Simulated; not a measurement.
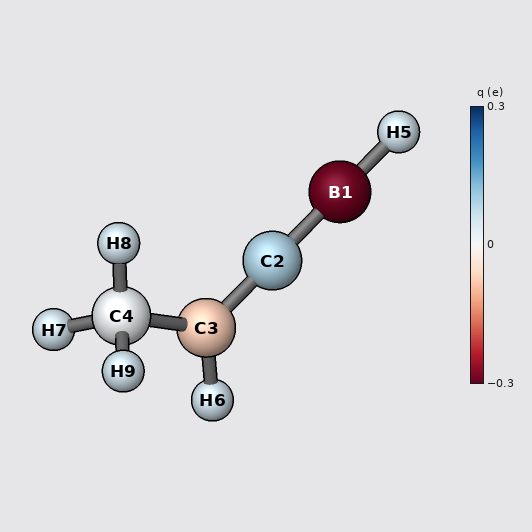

Atoms are coloured by their Mulliken charges. The geometry was computed by an optimisation with PBE-D4/def2-SVP. No frequency run is at hand to confirm it as a minimum. Level of theory: RKS PBE-D4/def2-SVP.

Give the Mulliken charges atom by atom.

| atom | value (e) |
| --- | --- |
| B1 | −0.29 |
| C2 | 0.09 |
| C3 | −0.07 |
| C4 | 0.01 |
| H5 | 0.05 |
| H6 | 0.05 |
| H7 | 0.05 |
| H8 | 0.05 |
| H9 | 0.05 |

Mulliken values depend strongly on the basis set and can even reverse the polarity of a bond.

Cost: the run behind this (9 atoms in its input) needed 6 s of wall time on 2 threads of AMD EPYC 9B45. The host was shared, and the program was a development build.
